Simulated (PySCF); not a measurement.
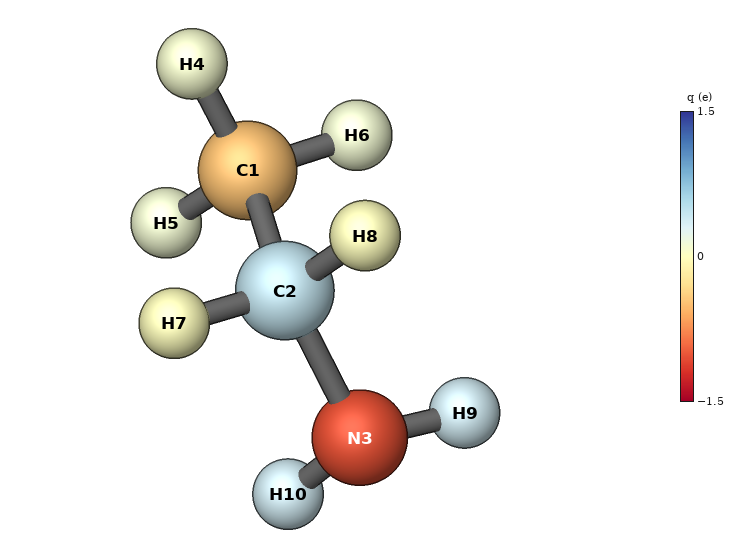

Atoms are coloured by their ESP-fitted charges. Computed geometry: GFN2-xTB optimisation. No frequency run is at hand to confirm it as a minimum. Method: PBE0/pcSseg-1, gas phase (PySCF 2.14.0).

Give the ESP-fitted charges atom by atom.

| atom | value (e) |
| --- | --- |
| C1 | −0.46 |
| C2 | 0.45 |
| N3 | −1.03 |
| H4 | 0.09 |
| H5 | 0.11 |
| H6 | 0.11 |
| H7 | 0.00 |
| H8 | 0.00 |
| H9 | 0.37 |
| H10 | 0.37 |

The PBE0/pcSseg-1 NMR shielding run behind this (10 atoms in its input) needed 4.6 s of wall time on one thread (processor not recorded).
